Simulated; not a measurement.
# CH3Cl3FNW (SMILES C[N]=[W]([F])([Cl])([Cl])[Cl]): what the fields show

Input file:

```
crystal:
  periodic: [false, false, false]
  atoms:
    - {symbol: C, position_ang: [0.339754, -1.762168, -0.019054]}
    - {symbol: N, position_ang: [0.041064, -0.383160, -0.000706]}
    - {symbol: W, position_ang: [-0.293471, 1.282232, 0.019431]}
    - {symbol: F, position_ang: [-2.155523, 1.387740, 0.177991]}
    - {symbol: Cl, position_ang: [-0.644063, 1.790582, -2.199804]}
    - {symbol: Cl, position_ang: [-0.262915, 1.812485, 2.260860]}
    - {symbol: Cl, position_ang: [1.808380, 2.192432, -0.164984]}
    - {symbol: H, position_ang: [-0.173870, -2.240240, -0.857730]}
    - {symbol: H, position_ang: [0.005488, -2.224695, 0.913758]}
    - {symbol: H, position_ang: [1.418255, -1.906406, -0.126863]}
basis:
  gaussian: {orbitals: def2-TZVPP}
hamiltonian: {xc: pbe0, dispersion: d4}
output: {orbitals: {seedname: orbitals}}
```

Command:

```sh
dft run in.yaml --threads 2 --pin off --events-out ev --progress --plain --max-ram 32768MiB --backend cuda --devices 0, --max-vram 18GiB
```

Geometry: PBE0-D4/def2-TZVP; core potentials replace the inner electrons of W.

Method: RKS PBE0-D4/def2-TZVPP.

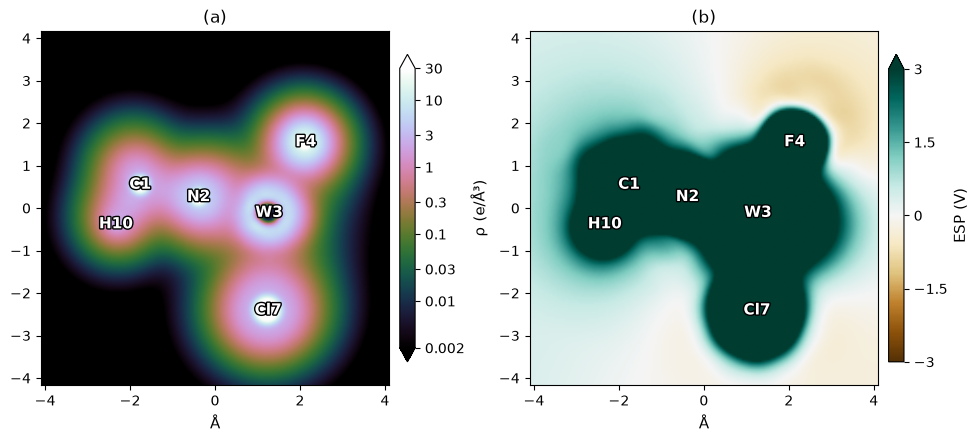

Figure 1. (a) electron density; (b) electrostatic potential on the plane of atoms N2, W3 and Cl7.

What does the map show?

- The plane passes through C, N, W, F, Cl and H nuclei.
- C–N (1.41 Å): ρ is about 2.1 e/Å³ halfway.
- W–N (1.70 Å): ρ is about 1.8 e/Å³ halfway.
- W–F (1.87 Å): the density is about 1.1 e/Å³ at the midpoint.
- W–Cl (2.30 Å): ρ is about 0.73 e/Å³ halfway.
- C–H (1.09 Å): the density is about 2.1 e/Å³ at the midpoint.
- In this plane, outside the dense part of the molecule, the potential is most negative (−0.9 V) near F4.

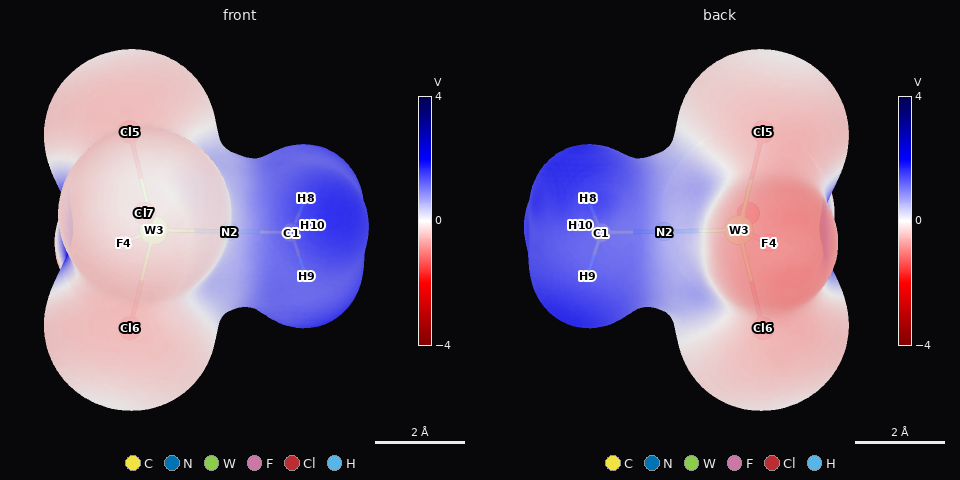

Figure 2. The electrostatic potential painted on the density surface at 0.002 e/bohr³, seen from the front and from behind; red is negative and blue positive.

Which sites attract a positive test charge, and which a negative one?

A positive charge is drawn to the negative regions and a negative charge to the positive ones. The most negative region (about −0.9 V, or −21 kcal/mol for a unit charge) lies over F4, the most positive (about +3.1 V, or +71 kcal/mol for a unit charge) over W3.

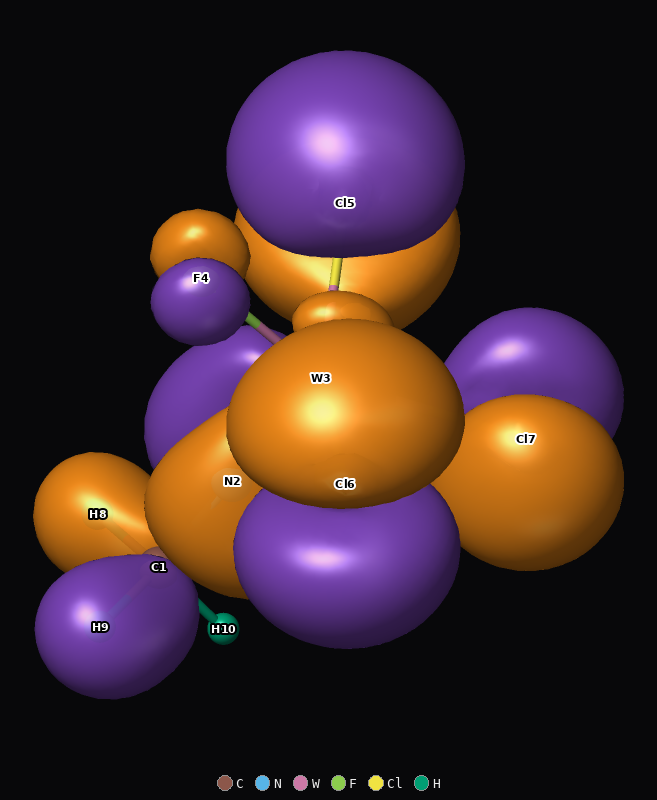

Figure 3. The HOMO−1 at ±0.06 Å⁻³ᐟ² (orange and purple are the two phases), seen at an oblique angle.

Describe this orbital and give its energy.

By Hirshfeld shares it lies mainly on Cl6 (about 30 %), Cl5 (about 30 %), N2 (about 15 %), Cl7 (about 10 %) and W3 (about 10 %); largely a combination of lone pairs on Cl6, Cl5, N2 and Cl7. Its energy is −8.77 eV.

The PBE0-D4/def2-TZVPP single point behind this (10 atoms in its input) took 4.3 s (wall time) on one NVIDIA H100 GPU, with 2 threads of AMD EPYC 7R13. The host and GPU were shared, so the time is rough. The program was a development build.
